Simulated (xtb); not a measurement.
**GFN1-xTB run of CH4ISn (SMILES [CH3][SnH][I])**

Aim: the electronic atomisation energy of CH4ISn at GFN1-xTB, from 5 runs. 

The calculation is run with xtb 6.7.1.

1 further run of the same task is left out (set aside as unsound or not needed).

**1. Starting point**

The species is CH4ISn (7 atoms), meant as a doublet with charge 0. As SMILES, `[CH3][SnH][I]`. The shape is that of a PBE0-D4/def2-TZVP optimisation.

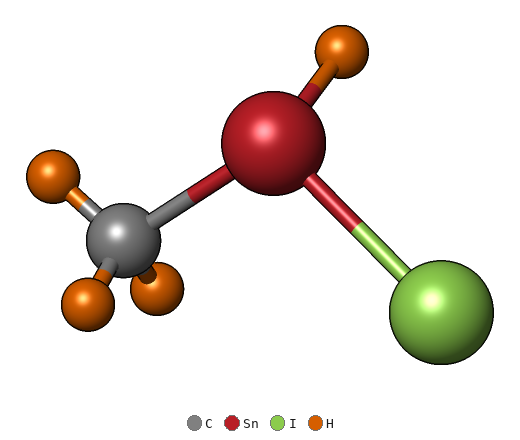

The structure, seen from a chosen angle (carbon grey, tin red, iodine green, hydrogen orange).

**2. Energy and forces at GFN1-xTB**

xcontrol

```
$chrg 0
$spin 1
$end
```

coord

```
$coord
     -1.415971785182      1.281612257721     -0.215428778207  c
      2.298095940157     -0.241506998727      0.490950847178  sn
      1.564126313353     -4.651560855766      2.976129673673  i
     -1.249675886215      3.052096663883     -1.254778146752  h
     -2.379732108741      1.598708301433      1.573385971363  h
     -2.456832934626     -0.099777539380     -1.337359178398  h
      3.755452727469     -1.067884233026     -2.319260872753  h
$end
```

Started as:

```bash
xtb coord --gfn 1 --json --input xcontrol --grad -P 1 > out.txt 2> xtb.err
```

Log:

```text
* xtb version 6.7.1
[...]
          :  # basis functions                  32          :
[...]
          :  # electrons                        19          :
[...]
          :  Hamiltonian                  GFN1-xTB          :
[...]
          :  net charge                          0          :
          :  unpaired electrons                  1          :
[...]
   *** convergence criteria satisfied after 14 iterations ***
[...]
         ::                     SUMMARY                     ::
         :::::::::::::::::::::::::::::::::::::::::::::::::::::
         :: total energy             -10.703932929532 Eh    ::
         :: gradient norm              0.040791521726 Eh/a0 ::
         :: HOMO-LUMO gap              4.418169112940 eV    ::
         ::.................................................::
         :: SCC energy               -10.766121735538 Eh    ::
         :: -> electrostatic           0.001032166937 Eh    ::
         :: repulsion energy           0.064531067757 Eh    ::
         :: dispersion energy         -0.002342261751 Eh    ::
         :: halogen bond corr.         0.000000000000 Eh    ::
         :: add. restraining           0.000000000000 Eh    ::
         :: total charge              -0.000000000000 e     ::
         :::::::::::::::::::::::::::::::::::::::::::::::::::::
[...]
        10        1.0000           -0.3583115              -9.7502 (HOMO)
        11                         -0.1959467              -5.3320 (LUMO)
[...]
          | TOTAL ENERGY              -10.703932929532 Eh   |
          | GRADIENT NORM               0.040791521726 Eh/α |
          | HOMO-LUMO GAP               4.418169112940 eV   |
           -------------------------------------------------
[...]
```

Standard error:

```text
normal termination of xtb
```

Wall time 0.038 s (1 thread of Intel Xeon Platinum 8488C (Sapphire Rapids), shared host).

**3. The C atom: the energy at GFN1-xTB**

struc.tmol

```
$coord
      0.000000000000      0.000000000000      0.000000000000  c
$end
```

Run the same way, it converges to -1.73932 Eh (log not shown).

**4. The H atom: a single-point energy at GFN1-xTB**

coord

```
$coord angs
     0.0000000     0.0000000     0.0000000  H
$end
```

Run the same way, it converges to -0.40143 Eh (log not shown).

**5. The I atom: a single-point energy at GFN1-xTB**

detailed.inp

```
$chrg 0
$spin 1
$end
```

mol.coord

```
$coord
      0.000000000000      0.000000000000      0.000000000000  i
$end
```

Run the same way, it converges to -3.88576 Eh (log not shown).

**6. The Sn atom: a single-point energy at GFN1-xTB**

detailed.inp

```
$chrg 0
$spin 2
$end
```

start.xyz

```xyz
1

Sn     0.000000     0.000000     0.000000
```

Run the same way, it converges to -2.33943 Eh (log not shown).

**7. What came out**

Level: GFN1-xTB.

```
                             quantity         value
               molecule: total energy  -10.70393 Eh
              molecule: dipole moment        2.20 D
molecule: HOMO energy (partly filled)      -9.75 eV
                molecule: LUMO energy      -5.33 eV
          molecule: dispersion energy  -6.15 kJ/mol
   molecule: largest force on an atom    1.533 eV/Å
                 C atom: total energy   -1.73932 Eh
                C atom: dipole moment        0.00 D
  C atom: HOMO energy (partly filled)     -10.05 eV
                  C atom: LUMO energy     -10.05 eV
                 H atom: total energy   -0.40143 Eh
                H atom: dipole moment        0.00 D
  H atom: HOMO energy (partly filled)     -10.92 eV
                 I atom: total energy   -3.88576 Eh
                I atom: dipole moment        0.00 D
  I atom: HOMO energy (partly filled)     -11.60 eV
                  I atom: LUMO energy      -2.03 eV
                Sn atom: total energy   -2.33943 Eh
               Sn atom: dipole moment        0.00 D
 Sn atom: HOMO energy (partly filled)      -7.64 eV
                 Sn atom: LUMO energy      -7.64 eV
        electronic atomisation energy     30.850 eV
```

The method runs without spin polarisation, so open shells lack the exchange term that lowers high spin: such energies come out too high. The largest force (molecule) is 1.53 eV/Å: the shape isn't a stationary point for this species at this level. Taking the molecule apart into free atoms costs 30.85 eV (711 kcal/mol), before zero-point energy and without spin-orbit coupling. Tight-binding and semi-empirical models aren't fitted to free atoms, so this value can be far from the true one.
